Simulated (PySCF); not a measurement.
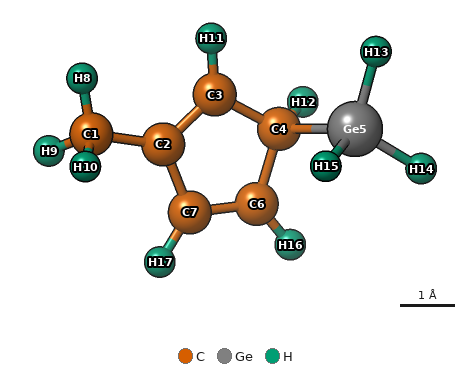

Fig. 1: The input geometry of run A (ball-and-stick view, seen at a tilt; atoms are numbered from 1 in the order of the input). Sticks mark near contacts. Bond lengths as drawn: C–C 1.36 to 1.50 Å, C–Ge 2.00 Å, C–H 1.09 to 1.10 Å and Ge–H 1.54 to 1.55 Å.

# What a change does: NMR shielding calculation on C₆H₁₀Ge

System: C₆H₁₀Ge.
Method of run A: GIAO PBE0/pcSseg-1 NMR shielding, non-relativistic, gas phase (PySCF 2.14.0).

The geometry comes from this level: B3LYP-D3(BJ)/def2-SVP. Text and figures count atoms from 1; the logs count them from 0 in places.

The input, run A:
```
{"job": {"kind": "nmr", "xc": "PBE0", "basis": "pcSseg-1", "pop": false}, "charge": 0, "multiplicity": 1}
C     -2.444192    -0.478524     2.936426
C     -1.349944     0.027383     2.047644
C     -1.390402     0.206016     0.696242
C     -0.099956     0.794875     0.234154
Ge    -0.455908     2.683220    -0.333775
C      0.732843     0.843685     1.471204
C     -0.022906     0.427061     2.521421
H     -3.337993    -0.755100     2.357948
H     -2.117177    -1.365081     3.506424
H     -2.741535     0.283262     3.677922
H     -2.238646    -0.005375     0.043267
H      0.368417     0.309471    -0.638355
H     -1.398304     2.678838    -1.557752
H      0.873055     3.363534    -0.733649
H     -1.107900     3.432677     0.840652
H      1.765149     1.194207     1.503869
H      0.292537     0.391937     3.566259
```

The first line tells a small driver script what to run in PySCF; the rest is the geometry in Å.

Launched with:
```bash
OMP_NUM_THREADS=1 python <driver script> task.json out
```

Hardware: 1 CPU thread, shared host.

Output (run A):
```
coarse grid: 63216 points
cycle   1  E = -2310.7465082209  dE =  1.202e-01  |g| = 9.168e-01  |ddm| = 3.849e+00
cycle   2  E = -2310.7062980160  dE =  4.021e-02  |g| = 9.655e-01  |ddm| = 1.235e+00
cycle   3  E = -2310.8238250976  dE = -1.175e-01  |g| = 1.136e-01  |ddm| = 8.356e-01
cycle   4  E = -2310.8259302493  dE = -2.105e-03  |g| = 6.368e-02  |ddm| = 1.735e-01
cycle   5  E = -2310.8269097989  dE = -9.795e-04  |g| = 1.415e-02  |ddm| = 6.515e-02
cycle   6  E = -2310.8269593917  dE = -4.959e-05  |g| = 3.520e-03  |ddm| = 1.549e-02
cycle   7  E = -2310.8269622163  dE = -2.825e-06  |g| = 7.550e-04  |ddm| = 4.140e-03
final grid: 134008 points
cycle   8  E = -2310.8269982132  dE =  5.578e-08  |g| = 1.056e-03  |ddm| = 3.077e-03
cycle   9  E = -2310.8269977943  dE =  4.189e-07  |g| = 1.697e-03  |ddm| = 2.833e-03
cycle  10  E = -2310.8269984783  dE = -6.840e-07  |g| = 2.017e-04  |ddm| = 1.716e-03
cycle  11  E = -2310.8269984880  dE = -9.651e-09  |g| = 3.341e-05  |ddm| = 1.971e-04
cycle  12  E = -2310.8269984882  dE = -2.306e-10  |g| = 9.158e-06  |ddm| = 4.238e-05
converged SCF energy = -2310.8269984882

GIAO shielding tensors (ppm)
atom      isotropic    diamagn.    paramagn.     s11        s22        s33       span
  0 C      166.607     241.867     -75.260    154.247    158.929    186.645     32.399
  1 C       35.262     264.945    -229.683    -63.582     28.428    140.939    204.521
  2 C       47.146     253.345    -206.198    -50.000     49.202    142.237    192.237
  3 C      136.881     243.087    -106.207    118.078    145.981    146.583     28.504
  4 Ge    1521.829    2755.825   -1233.995   1416.429   1496.710   1652.349    235.919
  5 C       40.663     253.710    -213.048    -64.106     35.135    150.959    215.065
  6 C       43.295     253.915    -210.620    -54.903     46.206    138.582    193.485
  7 H       29.117      27.595       1.522     24.323     28.724     34.303      9.980
  8 H       29.061      26.656       2.406     24.747     26.966     35.471     10.724
  9 H       29.129      25.236       3.893     25.168     27.040     35.179     10.010
 10 H       24.925      33.924      -8.999     22.907     23.982     27.887      4.980
 11 H       27.746      30.613      -2.866     24.080     24.691     34.469     10.388
 12 H       26.868      28.501      -1.632     20.389     22.254     37.963     17.574
 13 H       26.845      28.285      -1.440     20.356     22.086     38.093     17.737
 14 H       28.405      28.629      -0.224     21.607     25.273     38.334     16.728
 15 H       24.529      31.727      -7.198     22.651     23.867     27.068      4.417
 16 H       24.575      32.621      -8.046     22.785     23.823     27.117      4.332
```

Run B used a changed input.

The two runs side by side:

```tsv
quantity	run A	run B
outcome	converged	converged
total energy (hartree)	−2310.826998	−2310.830194
HOMO (eV)	−6.27	−6.29
LUMO (eV)	−0.53	−0.52
dipole moment (D)	0.12	0.17
shielding of C1 (ppm)	166.6	167.2
shielding of C2 (ppm)	35.3	34.9
shielding of C3 (ppm)	47.1	46.5
shielding of C4 (ppm)	136.9	136.1
shielding of Ge5 (ppm)	1521.8	1519.3
shielding of C6 (ppm)	40.7	39.5
shielding of C7 (ppm)	43.3	43.6
SCF iterations	12	12
basis functions	193	193
wall time (shared host)	29 s	30 s
```

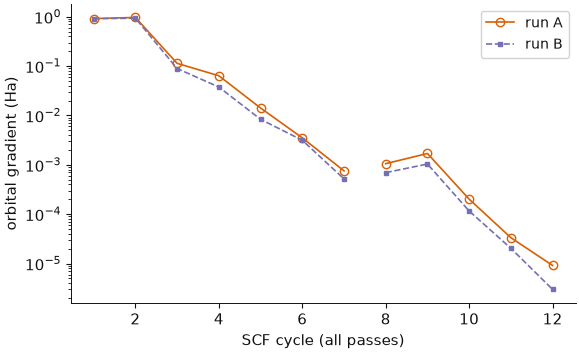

Fig. 2: Convergence of the two runs: orbital gradient against the SCF cycle. A break in a curve parts two SCF passes (coarse and final grid). Run A takes 12 cycles in all, and run B takes 12.

Which change of the input explains these differences?

The change (lines with − go, lines with + come):
```diff
+"solvent": "tetrahydrofuran"
```

The total energy of run B is 2.0 kcal/mol lower: the change of the electrostatic solvation energy at this fixed geometry, without cavity or dispersion terms. The dipole moment goes from 0.12 to 0.17 D. Of all shieldings, the largest change is that of Ge5, by −2.5 ppm. The number of SCF iterations is the same.

Output (run B):
```
coarse grid: 63216 points
cycle   1  E = -2310.7532648506  dE =  1.139e-01  |g| = 9.100e-01  |ddm| = 3.848e+00
cycle   2  E = -2310.7266418859  dE =  2.662e-02  |g| = 9.328e-01  |ddm| = 1.121e+00
cycle   3  E = -2310.8286126308  dE = -1.020e-01  |g| = 8.922e-02  |ddm| = 7.113e-01
cycle   4  E = -2310.8298071802  dE = -1.195e-03  |g| = 3.759e-02  |ddm| = 1.072e-01
cycle   5  E = -2310.8301412455  dE = -3.341e-04  |g| = 8.351e-03  |ddm| = 3.514e-02
cycle   6  E = -2310.8301563993  dE = -1.515e-05  |g| = 3.144e-03  |ddm| = 9.061e-03
cycle   7  E = -2310.8301588567  dE = -2.457e-06  |g| = 5.186e-04  |ddm| = 3.124e-03
final grid: 134008 points
cycle   8  E = -2310.8301942752  dE = -1.810e-08  |g| = 6.953e-04  |ddm| = 2.585e-03
cycle   9  E = -2310.8301941453  dE =  1.299e-07  |g| = 1.038e-03  |ddm| = 1.612e-03
cycle  10  E = -2310.8301943853  dE = -2.399e-07  |g| = 1.161e-04  |ddm| = 9.301e-04
cycle  11  E = -2310.8301943884  dE = -3.152e-09  |g| = 2.035e-05  |ddm| = 1.055e-04
cycle  12  E = -2310.8301943885  dE = -1.000e-10  |g| = 3.001e-06  |ddm| = 2.291e-05
converged SCF energy = -2310.8301943885

GIAO shielding tensors (ppm)
atom      isotropic    diamagn.    paramagn.     s11        s22        s33       span
  0 C      167.234     242.053     -74.819    154.628    159.724    187.350     32.721
  1 C       34.938     265.268    -230.330    -63.785     27.743    140.857    204.642
  2 C       46.539     253.448    -206.909    -50.759     47.354    143.022    193.782
  3 C      136.137     242.979    -106.842    117.091    145.059    146.260     29.169
  4 Ge    1519.344    2755.716   -1236.372   1411.693   1494.753   1651.588    239.895
  5 C       39.466     253.834    -214.368    -65.930     32.532    151.795    217.725
  6 C       43.615     254.159    -210.544    -54.350     45.917    139.278    193.628
  7 H       29.036      27.515       1.521     24.196     28.614     34.298     10.103
  8 H       28.997      26.558       2.439     24.638     26.887     35.464     10.826
  9 H       29.055      25.151       3.904     25.059     26.936     35.169     10.110
 10 H       24.741      33.847      -9.106     22.688     23.855     27.681      4.993
 11 H       27.512      30.279      -2.767     23.821     24.427     34.289     10.468
 12 H       26.837      28.452      -1.615     20.366     22.218     37.926     17.559
 13 H       26.812      28.234      -1.423     20.329     22.048     38.058     17.729
 14 H       28.481      28.704      -0.224     21.696     25.355     38.391     16.695
 15 H       24.320      31.652      -7.333     22.419     23.687     26.852      4.433
 16 H       24.441      32.722      -8.282     22.580     23.769     26.972      4.392
```

For both runs: Spin–orbit coupling is left out, which matters for the heavy atoms.

Hardware used for the timed runs behind this: one thread of Arm Neoverse V1. The machines were shared with other jobs.
